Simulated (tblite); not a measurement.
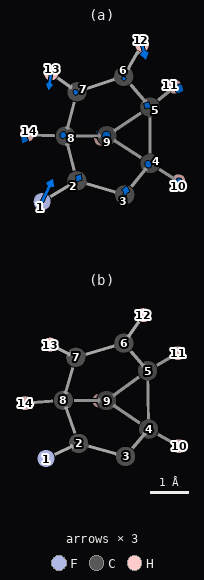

The structure of C$_{8}$H$_{6}$F (multiplicity 2) before (top) and after (bottom) a relaxation, at one scale. The blue arrows give the displacements, magnified 3 times.

The picture is a ball-and-stick view, seen at a tilt.

Computed with GFN2-xTB geometry optimisation, gas phase in tblite. 

Question: What changed between the two?

Answer: The energy falls by 11.2 kcal/mol in 35 geometry steps. The F atom moves most after the best rigid fit: 0.28 Å. Largest moves by element: F 0.28 Å, H 0.17 Å, C 0.11 Å. Near-neighbour distances that change, for instance: C–C 1.472 → 1.535 Å, C–C 1.494 → 1.546 Å, C–H 1.131 → 1.079 Å, C–H 1.112 → 1.080 Å. Bond angles that change, for instance: C–C–H 115.4° → 122.5°, C–C–C 104.0° → 97.4°, C–C–C 125.9° → 119.7°. Cost: 0.17 s on 1 thread of Arm Neoverse V2, on a shared host.
